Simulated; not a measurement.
# Calculations on ZrH₃OCl₂F

**1. Relaxation**

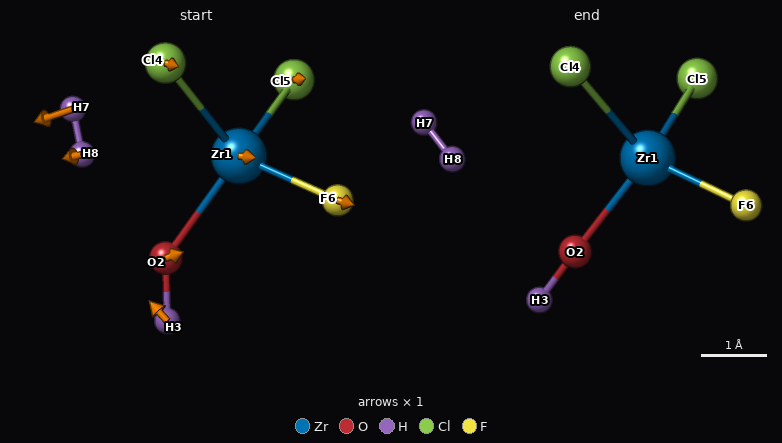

The structure of ZrH3OCl2F before (left) and after (right) a relaxation, at one scale. The orange arrows give the displacements, at their true length.

The picture is a ball-and-stick view, seen at a tilt.

The run was meant to prepare an end point of a later path (reaction) calculation, from a guessed geometry; whether the relaxed structure still is that end point isn't judged here.

Level of theory: RKS BLYP-D4/def2-SVP.

Input file:
```yaml
crystal:
  periodic: [false, false, false]
  atoms:
    - { symbol: Zr, position_ang: [-0.099055, -0.096431, -0.03508] }
    - { symbol: O, position_ang: [-0.19421, -0.073737, 1.97697] }
    - { symbol: H, position_ang: [-0.654862, -0.492726, 2.724436] }
    - { symbol: Cl, position_ang: [2.123005, -0.33033, -0.831805] }
    - { symbol: Cl, position_ang: [-1.191068, 1.778375, -0.986634] }
    - { symbol: F, position_ang: [-1.062871, -1.625286, -0.636487] }
    - { symbol: H, position_ang: [1.374319, 2.222474, 1.288768] }
    - { symbol: H, position_ang: [1.028342, 1.757062, 1.717531] }
basis:
  gaussian: { orbitals: def2-SVP }
hamiltonian:
  xc: blyp
  dispersion: d4
relax:
  f_tol: 0.03
  max_steps: 50
output:
  orbitals: {}
```

Run as
```bash
dft run input.yaml --threads 2 --pin off --max-ram 3072MiB --backend cpu --events-out ev --progress --plain --runs-dir out
```

Q: What changed between the two?

A: The atom that moves furthest after the best rigid fit is H7 (0.75 Å). By element the largest moves are H 0.75 Å, O 0.33 Å, F 0.31 Å, Zr 0.31 Å, Cl 0.25 Å. Among the contacts that change: Zr1–H7 3.050 → 4.035 Å, Zr1–H8 2.789 → 3.480 Å, Zr1–O2 2.014 → 1.913 Å, H7–H8 0.721 → 0.766 Å. Bond angles that change, for instance: Zr1–O2–H3 141.7° → 178.6°, Cl5–Zr1–F6 106.0° → 108.7°, O2–Zr1–Cl4 112.4° → 110.0°. Over 17 accepted moves (19 points after the start) the energy falls by 0.199 eV. Largest force component: 1.6 eV/Å at the start, 0.022 eV/Å at the end. The line search rejected the trial steps at points 12, 13 of the run, counted from 0. The forces were under the threshold at step 8 (counted from 0), but the run went on from there.

Limits of the set-up: the start holds two separate molecules, 2.2 Å apart at their closest, whose relative position is a soft coordinate.

**2. Relaxation**

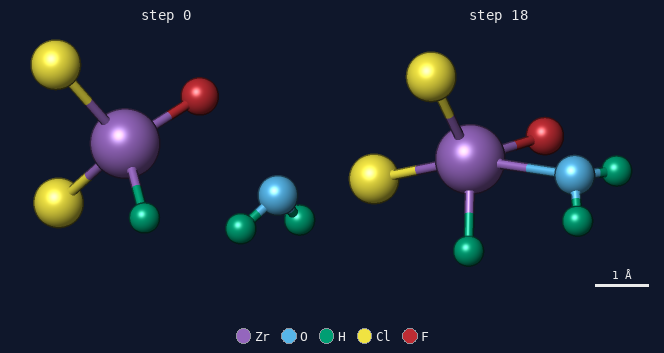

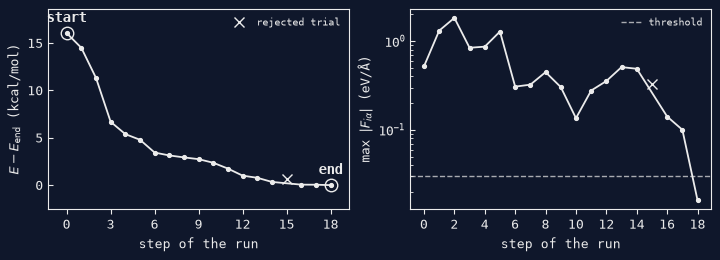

First and last geometry of a relaxation of ZrH3OCl2F, with the history of the run. A ball-and-stick model, seen from a free direction.

The run was meant to prepare an end point of a later path (reaction) calculation, from a guessed geometry; whether the relaxed structure still is that end point isn't judged here.

All numbers below come from RKS BLYP-D4/def2-SVP. Set-up: no spin polarisation; force threshold 0.03 eV/Å; at most 50 steps.

Question: What do the curves and the structures tell?

Answer: It converged. An H atom moves most after the best rigid fit: 1.02 Å. Largest moves by element: H 1.02 Å, Cl 0.91 Å, F 0.89 Å, O 0.78 Å, Zr 0.40 Å. Some distances before and after: O–Zr 3.259 → 2.372 Å, H–Zr 3.641 → 2.879 Å, H–Zr 3.069 → 2.903 Å, F–Zr 1.911 → 1.933 Å. New bonds form, among them: O–Zr (3.26 → 2.37 Å). Bond angles that change, for instance: Cl–Zr–F 111.7° → 120.9°, Cl–Zr–H 99.5° → 93.3°, Cl–Zr–H 105.8° → 111.8°. After 17 accepted moves (18 points after the start) the energy has fallen by 16.1 kcal/mol. The largest force component goes from 0.52 to 0.016 eV/Å. The line search rejected the trial step at point 15 of the run, counted from 0. Cost: 70 s on 2 threads of Arm Neoverse V1, with other jobs on the host, peak memory 0.16 GiB.

**3. Path**

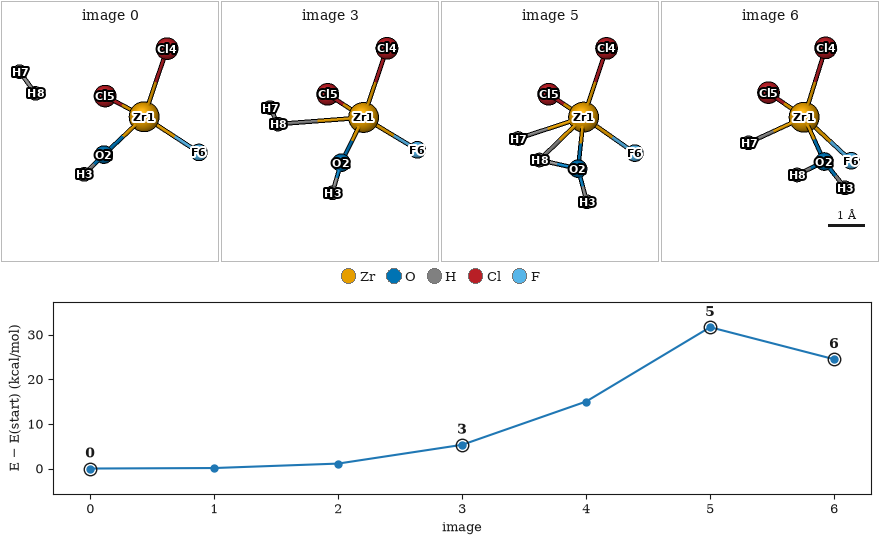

A search for the minimum-energy path of ZrH₃OCl₂F, made up at the start of ZrHOCl2F and H₂ by the nudged elastic band. Images are numbered from 0 (start) to 6 (end). The picture is a ball-and-stick view, seen at a tilt.

All numbers below come from an electronic-structure code, RKS BLYP-D4/def2-SVP. Run with 5 movable images; climbing image; force threshold 0.05 eV/Å; iteration limit 60; starting path through a guess of the saddle point.

### Read off the barrier and say what moves.

Breaking: H7–H8 (0.77 → 1.09 at the top → 2.39 Å). Forming: O2–H8 (2.64 → 1.20 at the top → 0.98 Å), Zr1–H7 (4.04 → 2.03 at the top → 1.87 Å). The energy climbs by 31.7 kcal/mol to image 5 and then falls by 7.2 kcal/mol, so the end point sits at +24.5 kcal/mol. The band converged in 19 iterations, with a climbing image at the top. At the top, the vibrational analysis gives one imaginary mode (984i cm⁻¹), as a transition state must have.

Limits of the set-up: the start holds two separate molecules, 2.6 Å apart at their closest, whose relative position is a soft coordinate.

The run took 5.2 min on 2 threads of Arm Neoverse V1 (shared host), peak memory 0.16 GiB.
